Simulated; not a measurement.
# Counting the atoms in a cell of ZnCd₃Te₄

ZnCd₃Te₄ in the cubic space group P4̄3m; a = 6.446 Å. The picture shows the structure after relaxing cell and atoms with r²SCAN.

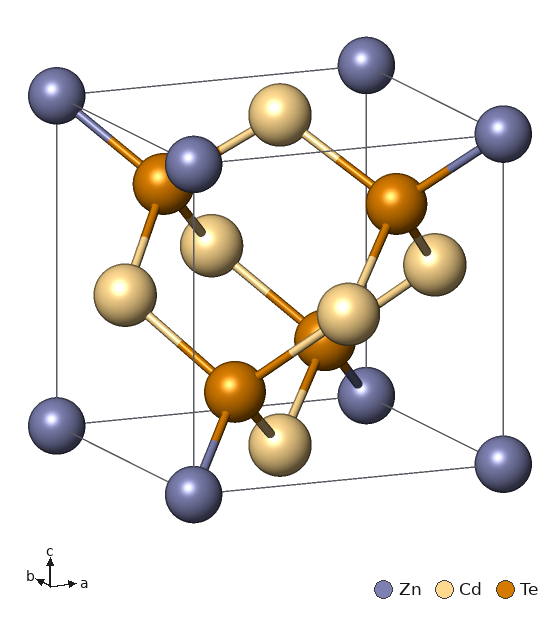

The picture shows more atoms than one cell owns: a corner is shared by eight cells, an edge by four and a face by two. That gives:

| element | place | drawn | share of each | atoms |
| --- | --- | --- | --- | --- |
| Zn | at a corner | 8 | 1/8 | 1 |
| Cd | on a face | 6 | 1/2 | 3 |
| Te | inside | 4 | 1 | 4 |

So the cell holds 1 Zn, 3 Cd and 4 Te, which is one formula unit of ZnCd₃Te₄.

Its volume is 267.90 Å³ and the atoms in it weigh 913.02 u, so the density is 913.02 × 1.6605 / 267.90 = 5.66 g/cm³.

The structure was constructed for the calculation and doesn't come from an experiment.

Run time: 81 s on 4 threads of Intel Xeon at 2.50GHz (Skylake/Cascade Lake), shared host (cell relaxation, r2SCAN, ZnCd3Te4, 8 atoms, k-mesh 4×4×4, cutoff 500 eV).
